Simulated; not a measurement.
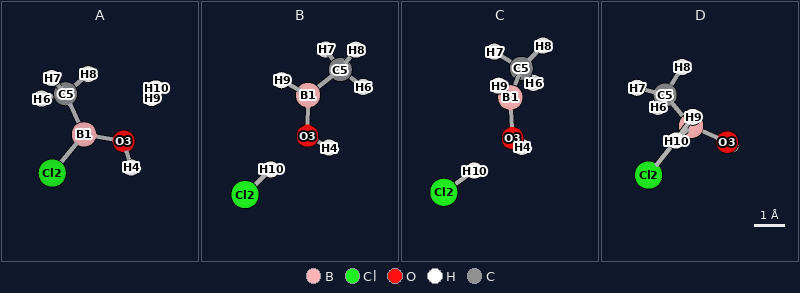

4 geometries from a converged minimum-energy path of CH₆BClO, made up at the start of CH4BClO and H₂, shuffled. Style: ball-and-stick. Shown from a free direction.

The calculation used RKS PBE0-D4/6-31G* in the program. Set-up: 7 movable images; climbing image; force threshold 0.03 eV/Å; iteration limit 47; starting path through a guess of the saddle point.

**Which frame is the top of the path?**

D. In order along the path, whose images run from 0 to 8: A (image 0, 0.00 eV), D (image 3, +1.88 eV), C (image 7, +0.78 eV), B (image 8, +0.76 eV). Breaking: B1–Cl2 (1.79 → 2.24 at the top → 4.12 Å), H9–H10 (0.74 → 0.97 at the top → 3.00 Å). Forming: B1–H9 (3.25 → 1.33 at the top → 1.20 Å), Cl2–H10 (4.89 → 1.63 at the top → 1.30 Å).

Limits of the set-up: the start holds two separate molecules, 2.7 Å apart at their closest, whose relative position is a soft coordinate.

Wall-clock times: PBE0-D4/6-31G* vibrational analysis, 3.6 min; PBE0-D4/6-31G* path search (10 atoms), 15 min. They ran on one thread of Arm Neoverse N1. This isn't a like-for-like benchmark. The hosts were shared with other jobs. The program was a development build.
